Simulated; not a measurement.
# NaCl (h-MgO (five-fold) type): independent-particle optics

Aim: the dielectric function of NaCl (h-MgO (five-fold) type) in the independent-particle picture, and how it depends on the functional and on the gap. Plan: HSE06 for the gap; optics with PBE on 6×6×4; optics with r2SCAN on 6×6×4; optics with PBE and scissors to the HSE06 gap on 6×6×4.

Program: the unnamed code. Level of theory: plane waves, PAW; no local fields, no excitons. These are calculated values, not measurements.

### Step 1. The system as given

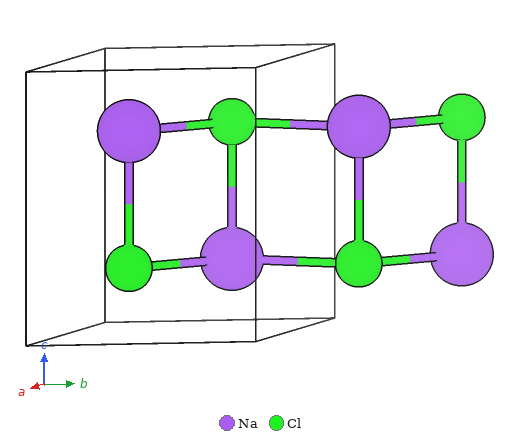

Start, viewed slightly off an axis; sodium purple, chlorine green. 1×2×1 cells are drawn.

Coordinates:

```
CELL_PARAMETERS angstrom
4.72106 0.00000 0.00000
-2.36053 4.08855 0.00000
0.00000 0.00000 5.56977
ATOMIC_POSITIONS crystal
Na 0.33333 0.66667 0.25000
Na 0.66667 0.33333 0.75000
Cl 0.66667 0.33333 0.25000
Cl 0.33333 0.66667 0.75000
```

Cell and atoms come from an earlier r2SCAN relaxation.

### Step 2. The gap to aim at

Input file input.yaml:

```yaml
crystal:
  lattice:
    - [4.7210551933, 0.0, 0.0]
    - [-2.3605275966, 4.0885537301, 0.0]
    - [0.0, 0.0, 5.5697671027]
  atoms:
    - { symbol: Na, position: [0.3333333333, 0.6666666667, 0.25] }
    - { symbol: Na, position: [0.6666666667, 0.3333333333, 0.75] }
    - { symbol: Cl, position: [0.6666666667, 0.3333333333, 0.25] }
    - { symbol: Cl, position: [0.3333333333, 0.6666666667, 0.75] }
kpoints:
  mp_grid: { grid: [6, 6, 4] }
  band_path:
    path:
      - [0.0, 0.0, 0.0]
      - [0.5, 0.0, 0.0]
      - [0.3333333333, 0.3333333333, 0.0]
      - [0.0, 0.0, 0.5]
      - [0.5, 0.0, 0.5]
      - [0.3333333333, 0.3333333333, 0.5]
    npoints: 1
hamiltonian:
  xc: hse06
scf:
  occupations: { method: fixed }
  n_extra_bands: 5
output:
  forces: true
  stress: true
  eigenvalues: true
  write_density: true
  write_potential: true
  elf: true
  volumetric_format: npy
```

Run with:

```console
> dft run input.yaml --threads 4 --pin off --max-ram 3686MiB --backend cpu --events-out ev --progress --plain --runs-dir out
```

The program printed:

```text
Warning: output.stress: scf.convergence.dr2_threshold = 1e-7 eV (the SCF's general default) is looser than the 4e-10 eV advised for a printed stress (1e-10 eV for each atom of the cell: 4). What an SCF threshold leaves in a stress goes as its square root, and in the free energy as the threshold itself, and one threshold admits the most on a small cell: of the crystals measured, under no hybrid functional and no lock of the moments, on runs that ended without the residual-converged pass, on stresses that held no estimate of that error, the worst erred by over 100 MPa in a component at 1e-7 eV an atom and by under 5 at 1e-10. Set scf.convergence.dr2_threshold to 4e-10 eV or tighter. The threshold is an SCF's pass mark: one that does not reach it within its budget of iterations ends unconverged, or closes short of it on a stop that the run arms, and scf.convergence.dr2_threshold's page says what that costs each kind of run
Warning: output.stress: scf.exx.energy_threshold = 1e-6 eV is looser than the 4e-8 eV advised for a stress under a hybrid functional (1e-8 eV for each atom of the cell: 4). Every SCF of the exchange loop can meet its threshold on dr2 while the loop round them stops early: no threshold on dr2 bounds what that leaves in the stress. Set scf.exx.energy_threshold to 4e-8 eV or tighter. The threshold is the loop's pass mark: a loop that does not reach it within its budget of cycles ends unconverged, and scf.exx.energy_threshold's page has the law
Warning: RAYON_NUM_THREADS=4 ignored (pool sized by the plan → 4); use --threads N
scf.n_extra_bands = 5 over 16 filled bands (N_el = 32.0): the run solves 21 bands
Engine: dft, x86_64-unknown-linux-gnu
Pseudopotentials: kind: paw
Pseudopotential: Na, paw, valence charge 9, recommended cutoff 420 eV (normal), Na.paw
Pseudopotential: Cl, paw, valence charge 7, recommended cutoff 420 eV (normal), Cl.paw
Functional definition: HSE06
  parameter a = 0.25
  parameter omega = 0.11/bohr
  exchange = pbe_x - a*pbe_x_sr(omega) + a*exact_x_sr(omega)
  correlation = pbe_c
davidson cushion auto → on  (no smearing: the cushion is to keep the highest requested band from converging to the state above it; pin scf.eigensolver.cushion to override)
Crystal: 4 atoms, lattice volume = 107.509 Å³
Basis set: ecut = 420 eV, 2089 PW (Γ), exchange–correlation on 64×64×80 points (8 copies of the dense FFT grid, shifted against one another)
Bands: 21, of which v1, the nominal top of the filled ones, is band 16 counted from 1 (15 counted from 0)
Symmetry: 24 space group operations
Space group: P63/mmc (ITA 194), of the structure as read, at distance tolerance 4.8e-5 Å
k-points: 21 of 144
Non-local potential: Na, projectors of the file, l = 0: 3, l = 1: 2, l = 2: 1
Non-local potential: Cl, projectors of the file, l = 0: 2, l = 1: 2, l = 2: 2
PAW form: soft (Blöchl's): semilocal exchange-correlation on the pseudo side does not see the compensation charge
PAW frozen core: Na, regenerated for the run's functional, and the local potential with it (the file was generated under x = pbe(κ = 0.804, μ = 0.2195149727645171), c = pbe(β = 0.06672455060314922))
PAW frozen core: Cl, regenerated for the run's functional, and the local potential with it (the file was generated under x = pbe(κ = 0.804, μ = 0.2195149727645171), c = pbe(β = 0.06672455060314922))
PAW one-centre angular grid: Na, 110 points (default); XC on 96 Gauss nodes
PAW one-centre angular grid: Cl, 110 points (default); XC on 64 Gauss nodes
Initial density: superposition of atomic densities (neutral atoms: chi_scale 0, normalization atom), corrected by the library's trained network
Initial wavefunctions: pseudopotential atomic-orbital guess
Functional: x = pbe(κ = 0.804, μ = 0.2195149727645171), c = pbe(β = 0.06672455060314922), warm-up for x = pbe(κ = 0.804, μ = 0.2195149727645171) + 0.25 (exact − pbe) at short range (hse, ω = 0.20786987370883472 Å⁻¹), c = pbe(β = 0.06672455060314922); HSE06 as pw.x's `hse` composes it (authors' and Libxc's form: `xc: wpbeh`)
SCF iter   1: F=—  HF=-5138.972073 eV  |F-HF|=—  |Δ(HF+E_count)|=         —  Δρ=5.25e-4  dr2=2.82e-4  ethr=1.77e-3  ⟨swp⟩=2.2  Hψ=3107  notcnv=0
preconditioner: auto → none  [insulator: Δε(μ)=4.823 eV  Ē_g=19.632 eV  n_scr=20 (ndim 8)  ℏωp=19.0 eV  f_vac=0.212]
iter 2 solved again at ethr=7.17e-8 eV; its pass at ethr=8.81e-7 eV (dr2=2.29e-5 eV) is discarded
SCF iter   2: F=-5138.972081 eV  HF=-5138.972054 eV  |F-HF|=2.76e-5  |Δ(HF+E_count)|=   1.94e-5  Δρ=1.40e-4  dr2=2.28e-5  ethr=7.17e-8  ⟨swp⟩=2.1  Hψ=2423  notcnv=0
SCF 1 stopped early in 2 iterations: F = -5138.972081 eV  dr2 = 2.28e-5
Initial density: handed on by an earlier stage of this run
Initial wavefunctions: those handed on with the density
Functional: x = pbe(κ = 0.804, μ = 0.2195149727645171) + 0.25 (exact − pbe) at short range (hse, ω = 0.20786987370883472 Å⁻¹), c = pbe(β = 0.06672455060314922); HSE06 as pw.x's `hse` composes it (authors' and Libxc's form: `xc: wpbeh`)
Exchange kernel: α = 0.2500, screened, ω = 0.2079 Å⁻¹, Wigner–Seitz truncation, v(0) = 1046.7763 eV·Å³, q-mesh 6×6×4, nearest image of the exchange supercell L = 22.28 Å, pair-density grid 20×20×24, without the augmentation charges, whose exchange is taken in its separable form by FFT convolution over the k-point mesh (sized by the pseudopotential files, 30×30×40 at the most), smooth part of the exact exchange by density-matrix convolution
Frozen-core exchange: fock
SCF iter   1: F=—  HF=-5140.855671 eV  |F-HF|=—  |Δ(HF+E_count)|=         —  Δρ=4.47e-3  dr2=1.22e-2  ethr=7.14e-7  ⟨swp⟩=7.4  Hψ=2283  notcnv=0
preconditioner: auto → none  [insulator: Δε(μ)=6.116 eV  Ē_g=14.004 eV  n_scr=20 (ndim 8)  ℏωp=14.3 eV  f_vac=0.212]
SCF iter   2: F=—  HF=-5140.849447 eV  |F-HF|=—  |Δ(HF+E_count)|=   6.22e-3  Δρ=1.27e-3  dr2=1.39e-3  ethr=7.14e-7  ⟨swp⟩=4.0  Hψ=1652  notcnv=0
SCF iter   3: F=—  HF=-5140.852851 eV  |F-HF|=—  |Δ(HF+E_count)|=   3.40e-3  Δρ=6.15e-4  dr2=2.79e-4  ethr=7.14e-7  ⟨swp⟩=3.9  Hψ=1485  notcnv=0
SCF iter   4: F=—  HF=-5140.852763 eV  |F-HF|=—  |Δ(HF+E_count)|=   8.80e-5  Δρ=1.14e-4  dr2=1.10e-5  ethr=7.14e-7  ⟨swp⟩=3.0  Hψ=1188  notcnv=0
SCF iter   5: F=-5140.852767 eV  HF=-5140.852763 eV  |F-HF|=3.65e-6  |Δ(HF+E_count)|=   2.71e-7  Δρ=1.01e-5  dr2=1.60e-6  ethr=2.98e-8  ⟨swp⟩=3.1  Hψ=1093  notcnv=0
SCF 2 stopped early in 5 iterations: F = -5140.852767 eV  dr2 = 1.60e-6
hybrid outer 1: dexx = +3.691e-3 eV, tail = 1.52e-5 eV
Exchange kernel: α = 0.2500, screened, ω = 0.2079 Å⁻¹, Wigner–Seitz truncation, v(0) = 1046.7763 eV·Å³, q-mesh 6×6×4, nearest image of the exchange supercell L = 22.28 Å, pair-density grid 20×20×24, without the augmentation charges, whose exchange is taken in its separable form by FFT convolution over the k-point mesh (sized by the pseudopotential files, 30×30×40 at the most), smooth part of the exact exchange by density-matrix convolution
Frozen-core exchange: fock
SCF iter   1: F=—  HF=-5140.852657 eV  |F-HF|=—  |Δ(HF+E_count)|=         —  Δρ=3.86e-5  dr2=8.78e-7  ethr=2.37e-7  ⟨swp⟩=2.8  Hψ=1009  notcnv=0
preconditioner: auto → none  [insulator: Δε(μ)=6.133 eV  Ē_g=14.005 eV  n_scr=20 (ndim 8)  ℏωp=14.3 eV  f_vac=0.222]
SCF iter   2: F=—  HF=-5140.852656 eV  |F-HF|=—  |Δ(HF+E_count)|=   3.16e-7  Δρ=6.13e-6  dr2=3.00e-8  ethr=2.51e-9  ⟨swp⟩=3.9  Hψ=1464  notcnv=0
SCF iter   3: F=-5140.852657 eV  HF=-5140.852657 eV  |F-HF|=2.57e-9  |Δ(HF+E_count)|=   1.52e-7  Δρ=2.75e-6  dr2=4.78e-9  ethr=5.44e-11  ⟨swp⟩=5.1  Hψ=1556  notcnv=0
SCF 3 converged in 3 iterations: F = -5140.852657 eV  dr2 = 4.78e-9
  Residual-converged pass: ⟨swp⟩=2.1  Hψ=880  notcnv=0  max |occ|·‖R‖ = 2.3e-6 eV (tolerance 2.4e-6 eV)  dr2=4.77e-9  dr2_onsite=1.20e-9  max |Δocc| = 0.0e0
hybrid outer 2: dexx = +1.646e-7 eV, tail = 1.48e-8 eV, Δε = 2.72e-3 eV (about 1.22e-4 eV left of the loop's levels)
the search or the solves at the SCF's close seem to have found levels that the self-consistency loop had missed (the run counts 1). By its estimate they hold under 1e-12 electrons; where the run keeps them, the occupations were computed again with them
NSCF: frozen V_eff on 6 k-points
hybrid SCF converged: 2 outer / 8 inner (+2 warm-up), last move |dexx| = 1.65e-7 eV, tail = 1.48e-8 eV
Stability not checked: this state was not tested for a lower state beside it, because the functional holds exact exchange (a hybrid, or Hartree-Fock), whose exchange loop this test does not read (fock_operator; see scf.lower_state_search)
Free energy (F): -5140.852657 eV
Frozen-core exchange: fock
Harris-Foulkes:  -5140.852657 eV  (|F-HF|=2.57e-9)
Internal energy: -5140.852657 eV  (E = F + TS)
E sigma→0 (E₀):  -5140.852657 eV
Fermi energy:    -1.134657 eV
--- Per-component energies (eV) ---
  E_band       = -585.142172
  E_kinetic    = 566.840989
  E_local      = -3424.612949  (includes V_loc(G=0)·N_el)
  E_nonlocal   = 287.334405
  E_hartree    = 1242.372231
  E_xc         = -236.378929
  E_vxc        = -276.486912  (∫ρ·V_xc dr)
  E_exx        = -116.862282  (= α·E_x^exact, valence–valence)
  E_paw        = -1787.746196  (= ΣΔE_a)
  E_vpaw       = 10.759128  (= ΣTr[D̂ρ^β])
  E_aug_tail   = 0.000136  (compensation charges beyond the density's cutoff)
  E_ewald      = -1671.509938
  E_core_change = -0.290124  (= ΣΔE_core)
  E_smearing   = -0.000000  (= −TS)
  E_closure    = 0.000000  (closes the sum)
  Σ components = -5140.852657   (vs F -5140.852657, Δ=0.00e0)
--- Forces (eV/Å), atoms counted from 1 ---
  atom   1  Na     0.00000000     0.00000000     0.00000000
  atom   2  Na     0.00000000     0.00000000    -0.00000000
  atom   3  Cl     0.00000000     0.00000000    -0.00000000
  atom   4  Cl    -0.00000000    -0.00000000     0.00000000
  max |Σ_I F_I| component: 4.63e-18 eV/Å
--- Stress (GPa, compression-positive) ---
        0.395598       0.000000       0.000000
        0.000000       0.395598      -0.000000
        0.000000      -0.000000       0.520249
  P = ⅓ Tr σ = 0.4371 GPa (4.371 kbar)
--- Band table (eV; the first three rows and the last of 21) ---
  k-point 0: bands = ["-53.8102", "-53.8091", "-23.9914", "-23.9908", "-23.9908", "-23.9832", "-23.9832", "-23.9721", "-14.8654", "-14.4782", "-2.7202", "-1.9827", "-1.9827", "-1.4794", "-1.4794", "-1.1347", "4.9979", "7.9393", "10.0409", "10.0409", "11.1525"]
  k-point 1: bands = ["-53.8101", "-53.8093", "-23.9897", "-23.9897", "-23.9897", "-23.9843", "-23.9843", "-23.9760", "-14.8020", "-14.5275", "-2.5848", "-1.9129", "-1.9129", "-1.5571", "-1.5571", "-1.4971", "5.5725", "7.7999", "9.7738", "9.7738", "10.7460"]
  k-point 2: bands = ["-53.8097", "-53.8097", "-23.9870", "-23.9870", "-23.9870", "-23.9870", "-23.9840", "-23.9840", "-14.6577", "-14.6577", "-2.1455", "-2.1455", "-1.7390", "-1.7390", "-1.7390", "-1.7390", "6.8127", "6.8127", "9.9350", "9.9350", "9.9350"]
  k-point 20: bands = ["-53.8096", "-53.8096", "-24.0022", "-24.0022", "-23.9893", "-23.9893", "-23.9751", "-23.9751", "-14.5889", "-14.5889", "-2.7626", "-2.7626", "-2.0697", "-2.0697", "-1.2814", "-1.2814", "8.2071", "8.2071", "9.1154", "9.1154", "10.6232"]
```

Wall time 48 s (4 threads of Intel Xeon Platinum 8259CL at 2.50GHz (Skylake/Cascade Lake), shared host); peak memory 2.1 GiB.

HSE06 puts the least direct gap over the mesh and the named points at 6.133 eV, and the least gap at 6.133 eV.

(Continued in part 2 of 3.)
